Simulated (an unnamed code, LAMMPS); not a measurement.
# 42Ga2O3-58Al2O3 (mol %) with crystalline order left by the classical run (95 atoms): a short ab initio trajectory, part 2 of 3

Aim: follow 42Ga2O3-58Al2O3 (mol %) with crystalline order left by the classical run (95 atoms) for a short time with forces from DFT, then look at structure and electrons in the last frame.

unnamed code; Kohn-Sham DFT, revPBE, PAW (set soft_2), plane waves.

The cell: 16 Ga, 22 Al and 57 O. The quench rate of 100 K/ps is orders of magnitude faster than experiment. The network of bonds at the start is that of the classical potential that made the cell. Only the Γ point is sampled, in a cell whose shortest periodic width is 10 Å.

So far. Step 3 (Single point at the start): Neighbours are counted within 2.49 Å (O-Al), 2.50 Å (O-Ga).

## Step 4: Dynamics at 300 K

A Nosé–Hoover thermostat steers the temperature while disturbing the dynamics little. The time step is 1.0 fs.

The input, input.yaml:

```yaml
crystal:
  lattice:
    - [9.81985, 0.0, 0.0]
    - [0.0, 9.81985, 0.0]
    - [0.0, 0.0, 9.81985]
  atoms:
    [... the 95 atom lines of step 3 ...]
kpoints:
  mp_grid: { grid: [1, 1, 1] }
hamiltonian:
  xc: revpbe
scf:
  occupations: { method: fixed }
output:
  forces: true
md:
  timestep: 1.0
  n_steps: 304
  ensemble: nvt_nose_hoover
  temperature: 300
  initial_velocities: maxwell_boltzmann
  seed: 3324
```

Command:

```
dft run input.yaml --threads 4 --pin off --max-ram 8192MiB --backend cpu --events-out ev --progress --plain --runs-dir out
```

Numbers of over 12 decimals in the logs are rounded to 6 here.

Log:

```text
Warning: md: disabling space-group detection — thermal motion breaks the input geometry's symmetry, so no spatial operation reduces the k-mesh or symmetrises the density; time reversal is kept, so that k and −k are solved as one point where they differ and the mesh holds both, and exact exchange and, on two spinor components, a DFT+U term hold to it where the run has them: [...]
[...]
Crystal: 95 atoms, lattice volume = 946.923 Å³
Basis set: ecut = 420 eV, 18613 PW (Γ), exchange–correlation on 144×144×144 points (8 copies of the dense FFT grid, shifted against one another)
Bands: 403, of which v1, the nominal top of the filled ones, is band 308 counted from 1 (307 counted from 0)
Symmetry: 1 space group operations
k-points: 1
[...]
SCF iter   1: F=—  HF=-104953.839817 eV  |F-HF|=—  |Δ(HF+E_count)|=         —  Δρ=4.48e-3  dr2=1.86e-1  ethr=1.77e-3  ⟨swp⟩=5.0  Hψ=1280  notcnv=0  defer=92
[...]
SCF iter  10: F=-104953.813317 eV  HF=-104953.813317 eV  |F-HF|=1.04e-8  |Δ(HF+E_count)|=   1.25e-9  Δρ=1.04e-6  dr2=9.49e-9  ethr=1.54e-11  ⟨swp⟩=4.0  Hψ=1183  notcnv=0
SCF 1 converged in 10 iterations: F = -104953.813317 eV  dr2 = 9.49e-9
[...]
md step     0: t =     0.00 fs  T =   300.0 K  F+E_penalty+E_count = -104953.81331695 eV  E_kin = 3.645132 eV  conserved = -104950.16818498 eV  (10 SCF iters)
[...]
md step     1: t =     1.00 fs  T =   295.4 K  F+E_penalty+E_count = -104953.75742648 eV  E_kin = 3.589538 eV  conserved = -104950.16788939 eV  (8 SCF iters)
[...]
md step     2: t =     2.00 fs  T =   289.8 K  F+E_penalty+E_count = -104953.68863699 eV  E_kin = 3.521075 eV  conserved = -104950.16757576 eV  (8 SCF iters)
md step     3: t =     3.00 fs  T =   283.5 K  F+E_penalty+E_count = -104953.61198921 eV  E_kin = 3.444767 eV  conserved = -104950.16727254 eV  (8 SCF iters)
md step     4: t =     4.00 fs  T =   277.0 K  F+E_penalty+E_count = -104953.53233179 eV  E_kin = 3.365446 eV  conserved = -104950.16700894 eV  (8 SCF iters)
md step     5: t =     5.00 fs  T =   270.5 K  F+E_penalty+E_count = -104953.45385576 eV  E_kin = 3.287290 eV  conserved = -104950.16681046 eV  (3 SCF iters)
md step     6: t =     6.00 fs  T =   264.5 K  F+E_penalty+E_count = -104953.37972116 eV  E_kin = 3.213457 eV  conserved = -104950.16669225 eV  (3 SCF iters)
md step     7: t =     7.00 fs  T =   258.9 K  F+E_penalty+E_count = -104953.31182201 eV  E_kin = 3.145848 eV  conserved = -104950.16665649 eV  (3 SCF iters)
md step     8: t =     8.00 fs  T =   253.9 K  F+E_penalty+E_count = -104953.25072700 eV  E_kin = 3.085049 eV  conserved = -104950.16669445 eV  (3 SCF iters)
md step     9: t =     9.00 fs  T =   249.4 K  F+E_penalty+E_count = -104953.19580313 eV  E_kin = 3.030453 eV  conserved = -104950.16678945 eV  (2 SCF iters)
md step    10: t =    10.00 fs  T =   245.3 K  F+E_penalty+E_count = -104953.14550136 eV  E_kin = 2.980543 eV  conserved = -104950.16691518 eV  (8 SCF iters)
md step    11: t =    11.00 fs  T =   241.4 K  F+E_penalty+E_count = -104953.09775677 eV  E_kin = 2.933288 eV  conserved = -104950.16704220 eV  (4 SCF iters)
md step    12: t =    12.00 fs  T =   237.6 K  F+E_penalty+E_count = -104953.05043570 eV  E_kin = 2.886586 eV  conserved = -104950.16714459 eV  (3 SCF iters)
md step    13: t =    13.00 fs  T =   233.6 K  F+E_penalty+E_count = -104953.00176471 eV  E_kin = 2.838689 eV  conserved = -104950.16720021 eV  (3 SCF iters)
md step    14: t =    14.00 fs  T =   229.5 K  F+E_penalty+E_count = -104952.95068689 eV  E_kin = 2.788558 eV  conserved = -104950.16719457 eV  (3 SCF iters)
md step    15: t =    15.00 fs  T =   225.2 K  F+E_penalty+E_count = -104952.89711187 eV  E_kin = 2.736113 eV  conserved = -104950.16711976 eV  (3 SCF iters)
md step    16: t =    16.00 fs  T =   220.8 K  F+E_penalty+E_count = -104952.84204245 eV  E_kin = 2.682360 eV  conserved = -104950.16697523 eV  (3 SCF iters)
md step    17: t =    17.00 fs  T =   216.4 K  F+E_penalty+E_count = -104952.78757035 eV  E_kin = 2.629384 eV  conserved = -104950.16677067 eV  (2 SCF iters)
md step    18: t =    18.00 fs  T =   212.4 K  F+E_penalty+E_count = -104952.73673766 eV  E_kin = 2.580211 eV  conserved = -104950.16652394 eV  (3 SCF iters)
md step    19: t =    19.00 fs  T =   208.9 K  F+E_penalty+E_count = -104952.69326529 eV  E_kin = 2.538543 eV  conserved = -104950.16626045 eV  (2 SCF iters)
md step    20: t =    20.00 fs  T =   206.4 K  F+E_penalty+E_count = -104952.66115598 eV  E_kin = 2.508359 eV  conserved = -104950.16601031 eV  (8 SCF iters)
md step    21: t =    21.00 fs  T =   205.2 K  F+E_penalty+E_count = -104952.64420050 eV  E_kin = 2.493426 eV  conserved = -104950.16580716 eV  (4 SCF iters)
md step    22: t =    22.00 fs  T =   205.5 K  F+E_penalty+E_count = -104952.64543890 eV  E_kin = 2.496763 eV  conserved = -104950.16568444 eV  (3 SCF iters)
md step    23: t =    23.00 fs  T =   207.4 K  F+E_penalty+E_count = -104952.66665290 eV  E_kin = 2.520143 eV  conserved = -104950.16566722 eV  (3 SCF iters)
[...]
md step   297: t =   297.00 fs  T =   287.2 K  F+E_penalty+E_count = -104952.46974473 eV  E_kin = 3.489121 eV  conserved = -104950.16491587 eV  (3 SCF iters)
md step   298: t =   298.00 fs  T =   287.6 K  F+E_penalty+E_count = -104952.47240100 eV  E_kin = 3.493980 eV  conserved = -104950.16494284 eV  (3 SCF iters)
md step   299: t =   299.00 fs  T =   289.5 K  F+E_penalty+E_count = -104952.49397375 eV  E_kin = 3.517673 eV  conserved = -104950.16509487 eV  (3 SCF iters)
md step   300: t =   300.00 fs  T =   292.8 K  F+E_penalty+E_count = -104952.53201251 eV  E_kin = 3.557776 eV  conserved = -104950.16535159 eV  (8 SCF iters)
md step   301: t =   301.00 fs  T =   297.1 K  F+E_penalty+E_count = -104952.58241759 eV  E_kin = 3.610230 eV  conserved = -104950.16567649 eV  (4 SCF iters)
md step   302: t =   302.00 fs  T =   302.0 K  F+E_penalty+E_count = -104952.63999803 eV  E_kin = 3.669885 eV  conserved = -104950.16602308 eV  (3 SCF iters)
md step   303: t =   303.00 fs  T =   307.1 K  F+E_penalty+E_count = -104952.69918188 eV  E_kin = 3.731210 eV  conserved = -104950.16634471 eV  (3 SCF iters)
[...]
md step   304: t =   304.00 fs  T =   311.8 K  F+E_penalty+E_count = -104952.75473816 eV  E_kin = 3.788997 eV  conserved = -104950.16660355 eV  (8 SCF iters)
SCF converged after 8 iterations
Free energy (F): -104952.754738 eV
[...]
Internal energy: -104952.754738 eV  (E = F + TS)
E sigma→0 (E₀):  -104952.754738 eV
Fermi energy:    7.845630 eV
[...]
--- Forces (eV/Å), atoms counted from 1 ---
  atom   1  Ga    -0.47816842     0.40430661     0.67211504
  atom   2  Ga    -0.35838169    -0.16455148    -0.02329251
  atom   3  Ga     0.36077934    -0.18158841    -0.05889055
  atom   4  Ga    -0.63987528     0.33707814    -0.50802636
  atom   5  Ga     0.72679952     0.33791554    -0.01417143
  atom   6  Ga     0.85672408     0.64247400    -0.40364585
  atom   7  Ga    -0.61000031    -0.07441767    -0.27776944
  atom   8  Ga    -0.12723337    -0.41680015     0.37213984
  atom   9  Ga    -0.25483595    -0.25579849    -0.04619112
  atom  10  Ga    -0.40404907     0.10760946    -0.65671272
  atom  11  Ga     0.72854600     1.31309299    -1.53951929
  atom  12  Ga     0.58557701     1.19366173     0.47111339
  atom  13  Ga    -0.00787081    -1.00199443     0.69761802
  atom  14  Ga    -0.46957300     0.31650596     0.31874680
[...]
atom  94  O      0.39048957    -0.15470150    -1.54042063
  atom  95  O     -0.86821055     0.91556093     0.73407344
  max |Σ_I F_I| component: 5.79e-5 eV/Å
--- MD trajectory: 304 steps, t = 0.0 → 304.0 fs ---
  final state: T = 311.8 K   F+E_penalty+E_count = -104952.75473816 eV   E_kin = 3.788997 eV
  conserved energy: peak-to-peak 3.532e-3 eV (3.718e-5 eV/atom) over 304.0 fs
```

Wall time 23 min (4 threads of Arm Neoverse V2, shared host); peak memory 1.4 GiB; 89 min of CPU time.

The program notes that it switched symmetry off.

Rows from the run:

```tsv
time (fs)	T (K)	potential (meV/atom)	conserved (meV/atom)
0.0	300	0.0	0.00
20.0	206	12.1	0.02
41.0	233	9.5	0.02
61.0	266	6.6	0.02
81.0	266	8.2	0.02
101.0	260	10.7	0.02
122.0	296	7.6	0.01
142.0	296	8.6	0.01
162.0	288	10.5	0.02
182.0	270	13.5	0.03
203.0	298	10.5	0.03
223.0	300	10.7	0.02
243.0	303	10.9	0.02
263.0	286	13.5	0.02
284.0	323	9.3	0.01
304.0	312	11.1	0.02
```

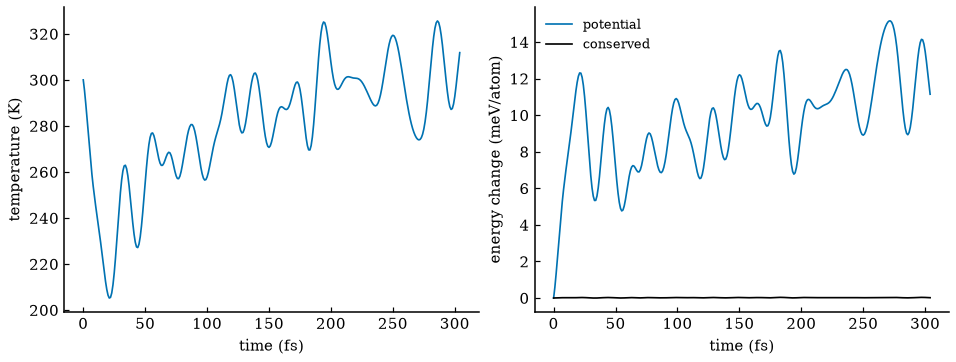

Temperature and energies against time.

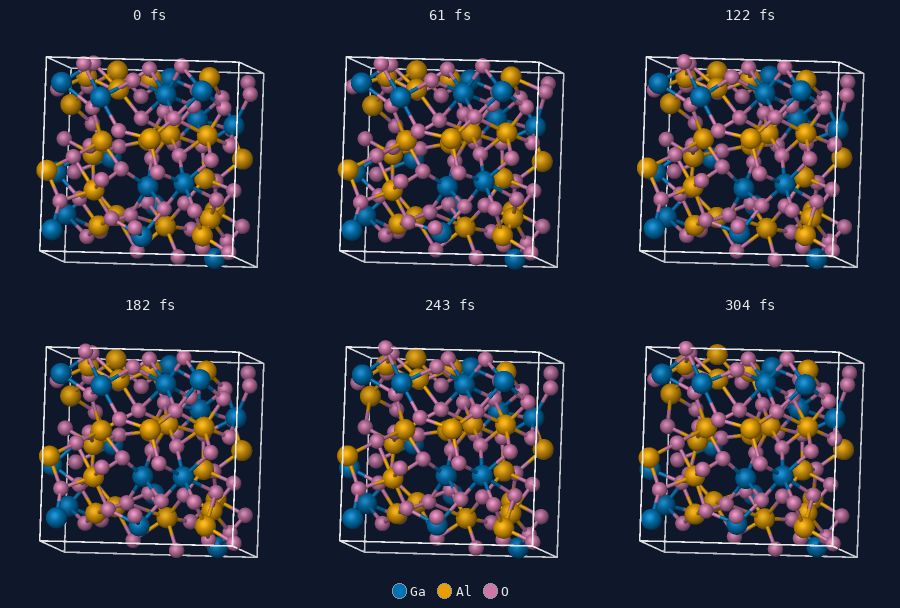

6 frames of the run. Bonds to atoms that aren't drawn are left out.

Mean square displacement from the first frame to the last: Ga 0.048 Å², Al 0.048 Å², O 0.065 Å².

Table of mean square displacement by time lag:

```tsv
time lag (fs)	Al (Å²)	Ga (Å²)	O (Å²)
1.0	2.6e-5	9.0e-6	4.5e-5
7.0	0.00121	4.4e-4	0.00210
19.0	0.00718	0.00300	0.0116
26.0	0.0111	0.00530	0.0166
38.0	0.0161	0.0101	0.0210
45.0	0.0183	0.0132	0.0223
51.0	0.0199	0.0159	0.0237
63.0	0.0229	0.0214	0.0271
70.0	0.0244	0.0245	0.0291
82.0	0.0267	0.0294	0.0321
89.0	0.0280	0.0319	0.0336
101.0	0.0301	0.0358	0.0355
107.0	0.0310	0.0374	0.0362
114.0	0.0320	0.0391	0.0367
126.0	0.0334	0.0414	0.0375
133.0	0.0339	0.0424	0.0380
145.0	0.0344	0.0436	0.0394
152.0	0.0349	0.0440	0.0404
```

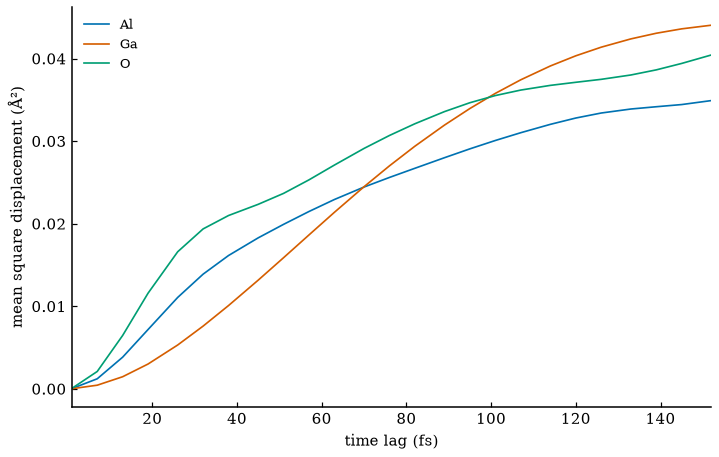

Mean square displacement, plotted against time lag.

Over the second half of 304 fs the temperature averages 297 K with swings of 14 K r.m.s. The conserved energy stays within 0.037 meV/atom, peak to peak. From first frame to last O has the largest mean square displacement, 0.065 Å² at the end; the farthest move is 0.64 Å. The count of bonds goes from 202 in the first frame to 194 in the last, by one set of cutoffs: 10 pairs passed out of them and 2 came within. The run spans 0.30 ps, too short for its means to be equilibrium values.

## Step 5: Local order late in the run

The g(r) is a mean over the second half; what follows it is taken at the last frame.

Bonds before and after, by the cutoffs listed below:

```tsv
pair	bonds before	bonds after	mean before (Å)	mean after (Å)	spread before (Å)	spread after (Å)
O-Al	110	109	1.867	1.872	0.164	0.130
O-Ga	92	85	2.034	1.986	0.139	0.134
```

Density 4.60 g/cm³, 9.968 Å³ an atom.

Mean of 14 frames. Pair distribution functions g(r), in bins of 0.2 Å:

```tsv
r (Å)	total	O-O	O-Al	O-Ga	Al-Al	Al-Ga	Ga-Ga
1.60	0.10	0.00	0.34	0.00	0.00	0.00	0.00
1.80	2.50	0.00	6.96	2.78	0.00	0.00	0.00
2.00	1.50	0.00	1.75	5.04	0.00	0.00	0.00
2.20	0.26	0.00	0.26	0.90	0.00	0.00	0.00
2.40	0.28	0.42	0.19	0.34	0.00	0.00	0.00
2.60	1.06	2.46	0.14	0.26	1.18	0.29	0.00
2.80	1.44	2.91	0.23	0.25	2.52	1.44	0.97
3.00	1.25	2.21	0.42	0.23	1.21	2.26	1.99
3.20	1.18	1.15	0.81	0.62	1.79	3.00	2.98
3.40	1.04	0.47	1.16	1.03	1.43	2.60	2.21
3.60	0.95	0.49	1.27	1.38	0.78	0.91	1.17
3.80	0.78	0.61	1.02	0.99	0.45	0.62	0.21
4.00	0.88	0.60	1.35	1.16	0.45	0.40	0.03
4.20	1.00	0.51	1.63	1.35	0.70	0.63	0.07
4.40	1.06	0.61	1.40	1.51	1.11	0.88	0.68
4.60	0.99	0.84	1.05	1.42	0.76	0.64	0.78
4.80	1.06	1.46	0.68	0.99	1.09	0.65	1.14
```

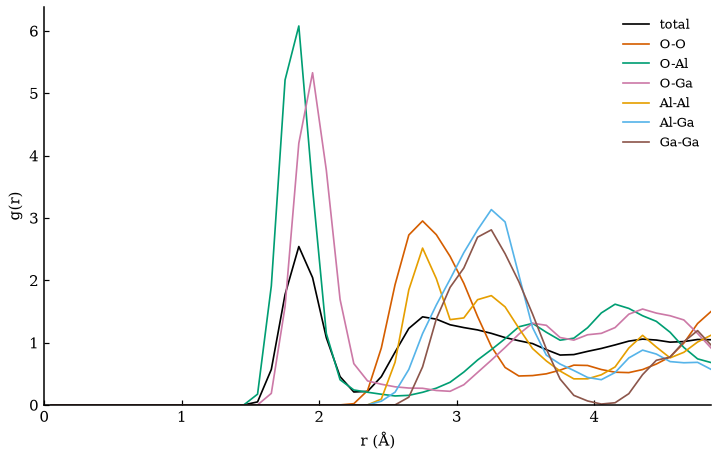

Pair distribution functions, lightly smoothed.

Bonds by pair of elements; cutoffs follow the first minimum of g(r), held within bounds set by covalent radii, and pairs that aren't listed don't count as bonded:

```tsv
pair A-B	cutoff (Å)	bonds	mean length (Å)	spread (Å)	shortest (Å)	B about A	A about B
O-Al	2.49	109	1.87	0.13	1.70	1.91	4.96
O-Ga	2.5	85	1.99	0.134	1.73	1.49	5.31
```

How many atoms have how many bonded neighbours:

```tsv
element	mean	2	3	4	5	6
Al	4.96	0	0	6	11	5
Ga	5.31	0	0	3	5	8
O	3.40	1	32	24	0	0
```

Bond angles, per cent of each kind in bins of 5°:

```tsv
angle (°)	O-Al-O	O-Ga-O	Al-O-Ga	Al-O-Al	Ga-O-Ga
70–75	0.5	4.8	0.0	0.0	0.0
75–80	5.0	10.6	0.8	1.4	0.0
80–85	13.1	10.6	3.2	4.2	0.0
85–90	11.8	11.2	7.3	9.7	6.5
90–95	14.0	11.2	8.1	15.3	13.0
95–100	12.7	4.8	10.6	9.7	13.0
100–105	6.8	12.2	7.3	5.6	15.2
105–110	6.3	5.3	10.6	4.2	10.9
110–115	5.9	3.7	8.9	6.9	4.3
115–120	1.4	3.2	13.0	9.7	8.7
120–125	3.6	1.6	6.5	8.3	13.0
125–130	2.3	2.1	10.6	5.6	4.3
130–135	0.5	1.1	4.9	5.6	2.2
135–140	1.4	2.1	0.8	4.2	4.3
140–145	1.4	2.1	1.6	2.8	0.0
145–150	0.5	1.1	1.6	1.4	0.0
150–155	2.7	1.1	1.6	2.8	2.2
155–160	1.8	2.7	0.8	0.0	0.0
160–165	2.3	1.1	0.8	1.4	2.2
165–170	5.0	3.2	0.8	0.0	0.0
170–175	0.9	2.7	0.0	1.4	0.0
175–180	0.5	1.6	0.0	0.0	0.0
```

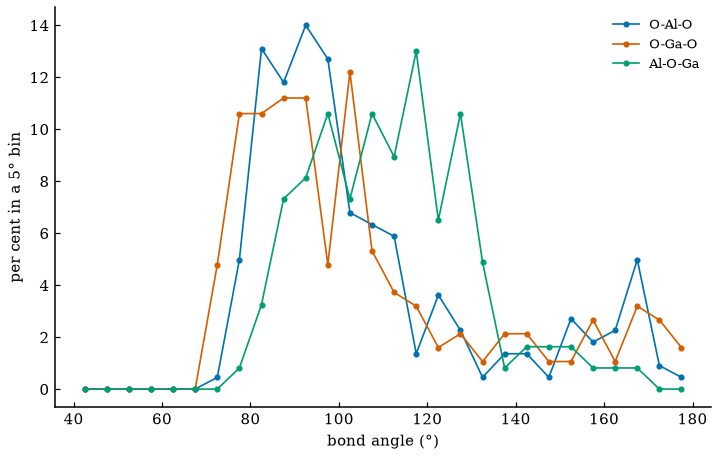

Distributions of the most common bond angles.

Bond angles (no mean is given where the spread exceeds 20°):

```tsv
angle	count	mean (°)	spread (°)
O-Al-O	221	-	-
O-Ga-O	188	-	-
Al-O-Ga	123	112	18.1
Al-O-Al	72	-	-
Ga-O-Ga	46	110	16.5
```

Oxygen atoms by the number of network formers (Si, P, Ge, B, Al, As, Ga) bound to them:

```tsv
network formers bound to O	O atoms	per cent
0	0	0
1	0	0
2	1	1.8
3	32	56.1
4	24	42.1
```

Network units: each former by its oxygen neighbours and how many of them bridge to another former:

```tsv
former	O neighbours	bridging O	atoms
Al	4	4	6
Al	5	5	11
Al	6	6	5
Ga	4	4	3
Ga	5	5	5
Ga	6	6	8
```

Bond length by coordination (bonds to H left out):

```tsv
element	coordination	atoms	mean bond length (Å)
Al	4	6	1.78
Al	5	11	1.87
Al	6	5	1.95
Ga	4	3	1.86
Ga	5	5	1.97
Ga	6	8	2.02
O	2	1	1.76
O	3	32	1.86
O	4	24	1.99
```

Rings of the network by King's shortest-path rule, up to 12 atoms, one path for each pair of neighbours; H, halogens, alkali and alkaline-earth atoms are left out, and the last column divides by all other atoms, bonded or not:

```tsv
ring size (atoms)	rings	per network atom
4	51	0.537
6	125	1.32
8	91	0.958
10	2	0.021
```

For some of the pairs, g(r) has its first main peak near 2.7 Å (O-O), 1.8 Å (O-Al), 1.9 Å (O-Ga), 2.7 Å (Al-Al), 3.2 Å (Al-Ga) and 3.2 Å (Ga-Ga). By these cutoffs 50 % of Al atoms have 5, 50 % of Ga atoms have 6 and 56 % of O atoms have 3 bonded neighbours. 2 % of the oxygens bridge two formers (Al and Ga) and 0 % are non-bridging; 56 % join three; 42 % join four. The commonest Al unit has 5 oxygens, 5 of them shared with other formers (11 of 22 atoms). Rings of 6 atoms are the most common (46 % of those counted); sizes run from 4 to 10.

(Part 2 of 3 ends here.)

[Logs are printed without paths, hosts, clocks, repeated set-up lines and the standing remarks that a program may print on its own settings, such as how far it seeks lower states.]

[Hosts, paths, dates, database ids (printed as entryN), source tags and the programs' standing remarks are cut or masked in the printed files.]
